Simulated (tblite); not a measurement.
**One shape, several levels: CH4GeS (SMILES [CH2]1[S][GeH2]1)**

Aim: a comparison of 3 runs (IPEA1-xTB, GFN2-xTB, GFN1-xTB) of CH4GeS. 

The results are computed with tblite 0.8.0.

16 further runs of the same task are left out: 16 set aside as unsound or not needed.

## Step 1: The structure to begin with

CH4GeS has 7 atoms, charge 0, and is taken as a singlet. SMILES: `[CH2]1[S][GeH2]1`. The Ge3–H6 distance was set to 2.245 Å, away from the relaxed value. At this shape a bond of the SMILES string is far longer than usual.

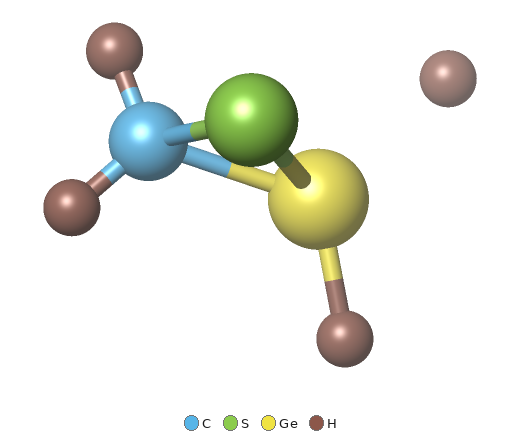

The structure, seen from a chosen angle (carbon blue, sulfur green, germanium yellow, hydrogen brown).

## Step 2: Energy and gradient at IPEA1-xTB (run 1)

Input file script.py:

```python
import json
import numpy as np
from ase import Atoms
from ase.units import Bohr
from tblite.ase import TBLite
from ase.units import kcal, mol as mol_
from ase.units import Debye

system = Atoms(["C", "S", "Ge", "H", "H", "H", "H"], positions=Bohr * np.array([
    [-1.302955, -1.365561, -2.054181],
    [-0.667875, -3.770597, 0.484174],
    [1.586436, -0.409133, -0.069742],
    [-1.090625, -2.172040, -3.921590],
    [-3.120493, -0.463898, -1.793550],
    [1.196575, 2.700041, 2.789085],
    [4.178630, -0.736925, -1.151629],
]))
start = system.get_positions()

system.calc = TBLite(
    method="IPEA1-xTB",
    charge=0,
    accuracy=0.1,
    spin_polarization=1.0,
    verbosity=0,
)
print(f"Potential energy: {system.get_potential_energy() / (kcal / mol_):.6f} kcal/mol")
print(f"Dipole: {np.linalg.norm(system.get_dipole_moment()) / Debye:.4f} D")
print("Charges:", np.round(system.get_charges(), 4))
print("Forces (eV/angstrom):")
for a, F in zip(system, system.get_forces()):
    print(f"{a.symbol:<2} {F[0]:11.6f} {F[1]:11.6f} {F[2]:11.6f}")
json.dump(dict(energy=system.get_potential_energy(), forces=system.get_forces().tolist(), dipole=system.get_dipole_moment().tolist(), charges=system.get_charges().tolist(),
               symbols=system.get_chemical_symbols(), start=start.tolist(), final=system.positions.tolist()), open("results.json", "w"))
```

The run is started by

```console
$ python script.py
```

What it wrote:

```text
Potential energy: -6625.610900 kcal/mol
Dipole: 2.6801 D
Charges: [ 0.0048 -0.0283 -0.2344  0.0855  0.078   0.0276  0.0669]
Forces (eV/angstrom):
C     0.056755    0.754544   -0.155127
S     0.431070   -0.567998    0.730310
Ge   -0.258113    1.937730    1.441301
H     0.007266   -0.041222   -0.367233
H    -0.228895    0.109220   -0.018832
H     0.491684   -2.406136   -2.277558
H    -0.499767    0.213862    0.647139
```

It took 0.2 s on 1 thread of Intel Xeon at 2.70GHz, shared host.

## Step 3: Energy and gradient at GFN2-xTB (run 2)

Input file calc.py:

```python
# GFN2-xTB energy and gradient
import json
import numpy as np
from tblite.interface import Calculator
from tblite.interface import symbols_to_numbers

geometry = """
C     -0.689494    -0.722624    -1.087026
S     -0.353424    -1.995314     0.256214
Ge     0.839506    -0.216504    -0.036906
H     -0.577134    -1.149394    -2.075216
H     -1.651294    -0.245484    -0.949106
H      0.633200     1.428800     1.475920
H      2.211236    -0.389964    -0.609416
"""
lines = [l.split() for l in geometry.strip().splitlines()]
symbols = [l[0] for l in lines]
numbers = np.array(symbols_to_numbers(symbols))
positions = np.array([l[1:4] for l in lines], float) / 0.529177210903

xtb = Calculator("GFN2-xTB", numbers, positions, charge=0, uhf=0)
xtb.set("accuracy", 0.1)
sp = xtb.singlepoint()

print(f"total energy: {sp.get('energy') * 2625.4996:.8f} kJ/mol")
eps = np.atleast_2d(sp.get("orbital-energies")) * 27.211386
occ = np.atleast_2d(sp.get("orbital-occupations"))
filled = occ.sum(axis=0) if eps.shape[0] == 1 else occ[0]
homo = np.nonzero(filled > 0.5)[0].max()
print("  MO   occupation   energy/eV")
for i in range(max(0, homo - 4), min(eps.shape[1], homo + 5)):
    print(f"{i + 1:4d} {filled[i]:10.4f} {eps[0, i]:12.4f}")
mu = sp.get("dipole") * 2.541746
print(f"Dipole moment: {np.linalg.norm(mu):.4f} D, components " + " ".join(f"{c:.4f}" for c in mu))
q = sp.get("charges")
g = sp.get("gradient")
print("atom     charge      dE/dx        dE/dy        dE/dz   (Eh/bohr)")
for i, s in enumerate(symbols):
    print(f"{s:<2}{i + 1:<3} {q[i]:9.4f} {g[i, 0]:12.7f} {g[i, 1]:12.7f} {g[i, 2]:12.7f}")
print(f"gradient norm {np.linalg.norm(g):.6f} Eh/bohr")
out = {k: np.asarray(sp.get(k)).tolist() for k in ("energy", "gradient", "charges", "dipole", "orbital-energies", "orbital-occupations")}
out.update(symbols=symbols, positions=(positions * 0.529177210903).tolist())
json.dump(out, open("results.json", "w"))
```

The run is started by

```console
$ python calc.py
```

What it wrote:

```text
------------------------------------------------------------
  cycle        total energy    energy error   density error
------------------------------------------------------------
      1     -9.243355711219  -9.3062839E+00   3.4134745E-01
      2     -9.215390216940   2.7965494E-02   2.0434834E-01
      3     -9.125060077039   9.0330140E-02   2.2458485E-01
      4     -9.271131867367  -1.4607179E-01   4.3930319E-02
      5     -9.274361154541  -3.2292872E-03   2.3797541E-02
      6     -9.274716216739  -3.5506220E-04   1.2899938E-02
      7     -9.274791043986  -7.4827247E-05   5.3048279E-03
      8     -9.274841624829  -5.0580843E-05   2.4073764E-03
      9     -9.274849772976  -8.1481470E-06   7.1802575E-04
     10     -9.274850212066  -4.3908982E-07   1.6753718E-04
     11     -9.274850234946  -2.2879652E-08   4.8255259E-05
     12     -9.274850237626  -2.6800890E-09   7.1653577E-06
     13     -9.274850237689  -6.2851058E-11   2.6913550E-06
     14     -9.274850237694  -5.8619776E-12   5.6005113E-07
------------------------------------------------------------

 total:                                   0.005 sec
total energy: -24351.11558913 kJ/mol
  MO   occupation   energy/eV
   5     2.0000     -13.2403
   6     2.0000     -12.2058
   7     2.0000     -11.3427
   8     2.0000     -10.9002
   9     2.0000     -10.2971
  10     0.0000      -8.3429
  11     0.0000      -5.8087
  12     0.0000      -4.9653
  13     0.0000      -2.8785
Dipole moment: 2.8858 D, components 1.1342 1.1199 -2.4057
atom     charge      dE/dx        dE/dy        dE/dz   (Eh/bohr)
C 1     -0.0617    0.0044761   -0.0018106    0.0044887
S 2     -0.2172   -0.0031044    0.0019902   -0.0013314
Ge3      0.1951    0.0108431   -0.0302038   -0.0344299
H 4      0.0514    0.0011031    0.0005753    0.0017148
H 5      0.0526   -0.0002754   -0.0001539   -0.0001832
H 6     -0.0731   -0.0051649    0.0288112    0.0281742
H 7      0.0530   -0.0078777    0.0007915    0.0015667
gradient norm 0.063201 Eh/bohr
```

Run time: 0.18 s. Hardware: 1 thread of Intel Xeon at 2.70GHz, shared host.

## Step 4: Energy and forces at GFN1-xTB (run 3)

Input file geom.xyz:

```xyz
7

C     -0.689494    -0.722624    -1.087026
S     -0.353424    -1.995314     0.256214
Ge     0.839506    -0.216504    -0.036906
H     -0.577134    -1.149394    -2.075216
H     -1.651294    -0.245484    -0.949106
H      0.633200     1.428800     1.475920
H      2.211236    -0.389964    -0.609416
```

Input file calc.py:

```python
import json
import numpy as np
from tblite.interface import Calculator
from tblite.interface import symbols_to_numbers

symbols = list(map(str, np.loadtxt("geom.xyz", skiprows=2, usecols=0, dtype=str, ndmin=1)))
numbers = np.array(symbols_to_numbers(symbols))
positions = np.loadtxt("geom.xyz", skiprows=2, usecols=(1, 2, 3), ndmin=2) / 0.5291772

calculator = Calculator("GFN1-xTB", numbers, positions, charge=0, uhf=0)
calculator.set("accuracy", 0.1)
res = calculator.singlepoint()

print(f"Total energy: {res.get('energy'):.8f} Eh")
eps = np.atleast_2d(res.get("orbital-energies")) * 27.211386
occ = np.atleast_2d(res.get("orbital-occupations"))
filled = occ.sum(axis=0) if eps.shape[0] == 1 else occ[0]
homo = np.nonzero(filled > 0.5)[0].max()
print("  MO   occupation   energy/eV")
for i in range(max(0, homo - 4), min(eps.shape[1], homo + 5)):
    print(f"{i + 1:4d} {filled[i]:10.4f} {eps[0, i]:12.4f}")
mu = res.get("dipole") * 2.541746
print(f"dipole: {np.linalg.norm(mu):.4f} D, components " + " ".join(f"{c:.4f}" for c in mu))
q = res.get("charges")
g = res.get("gradient")
print("atom     charge      dE/dx        dE/dy        dE/dz   (Eh/bohr)")
for i, s in enumerate(symbols):
    print(f"{s:<2}{i + 1:<3} {q[i]:9.4f} {g[i, 0]:12.7f} {g[i, 1]:12.7f} {g[i, 2]:12.7f}")
print(f"gradient norm {np.linalg.norm(g):.6f} Eh/bohr")
out = {k: np.asarray(res.get(k)).tolist() for k in ("energy", "gradient", "charges", "dipole", "orbital-energies", "orbital-occupations")}
out.update(symbols=symbols, positions=(positions * 0.529177210903).tolist())
json.dump(out, open("results.json", "w"))
```

The run is started by

```console
$ python calc.py
```

What it wrote:

```text
------------------------------------------------------------
  cycle        total energy    energy error   density error
------------------------------------------------------------
      1     -9.317110671936  -9.3813994E+00   4.6413479E-01
      2     -9.132718446064   1.8439223E-01   4.4303240E-01
      3     -9.463838566136  -3.3112012E-01   2.4325711E-01
      4     -9.554620410213  -9.0781844E-02   3.3887536E-02
      5     -9.556547039943  -1.9266297E-03   1.5569916E-02
      6     -9.556872400525  -3.2536058E-04   4.9339481E-03
      7     -9.556891326320  -1.8925795E-05   9.9454779E-04
      8     -9.556893416929  -2.0906093E-06   5.6022611E-04
      9     -9.556893931088  -5.1415826E-07   5.6055121E-05
     10     -9.556893921767   9.3212353E-09   6.7190603E-05
     11     -9.556893933015  -1.1248368E-08   3.7844874E-06
     12     -9.556893933047  -3.2553515E-11   5.7864614E-07
------------------------------------------------------------

 total:                                   0.004 sec
Total energy: -9.55689393 Eh
  MO   occupation   energy/eV
   5     2.0000     -13.6744
   6     2.0000     -12.8219
   7     2.0000     -11.9308
   8     2.0000     -11.4533
   9     2.0000     -11.3919
  10     0.0000      -8.2352
  11     0.0000      -6.3055
  12     0.0000      -4.8761
  13     0.0000      -4.6984
dipole: 2.3446 D, components 0.5921 -0.1215 -2.2653
atom     charge      dE/dx        dE/dy        dE/dz   (Eh/bohr)
C 1     -0.0632   -0.0037184   -0.0044864   -0.0046702
S 2     -0.1123   -0.0083761   -0.0035421   -0.0035232
Ge3      0.1965    0.0117276   -0.0192209   -0.0215756
H 4      0.0394    0.0005745   -0.0019072    0.0023769
H 5      0.0414    0.0002539   -0.0010379    0.0018055
H 6     -0.0938   -0.0066820    0.0339827    0.0330791
H 7     -0.0079    0.0062205   -0.0037881   -0.0074926
gradient norm 0.059500 Eh/bohr
```

Run time: 0.19 s. Hardware: 1 thread of Intel Xeon at 2.70GHz, shared host.

## Step 5: All runs side by side

| run | level | spin polarization | energy (Eh) | dipole moment (D) | largest force (eV/Å) | wall time |
| --- | --- | --- | --- | --- | --- | --- |
| 1 | IPEA1-xTB | 1 | -10.558583 | 2.68 | 3.349 | 0.2 s |
| 2 | GFN2-xTB | – | -9.274850 | 2.89 | 2.420 | 0.18 s |
| 3 | GFN1-xTB | – | -9.556894 | 2.34 | 2.463 | 0.19 s |

## Step 6: Summary of results

| quantity | value |
| --- | --- |
| run 3: total energy | -9.55689 Eh |
| run 3: dipole moment | 2.34 D |
| run 3: HOMO energy | -11.39 eV |
| run 3: LUMO energy | -8.24 eV |
| run 3: HOMO–LUMO gap | 3.16 eV |
| run 3: largest force on an atom | 2.463 eV/Å |

**Reading.** The dipole moment (its size) runs from 2.34 D (GFN1-xTB) to 2.89 D (GFN2-xTB). Force-field and semi-empirical energies have zeros of their own, so their totals don't compare. All runs together took 0.57 s, the longest 0.2 s.
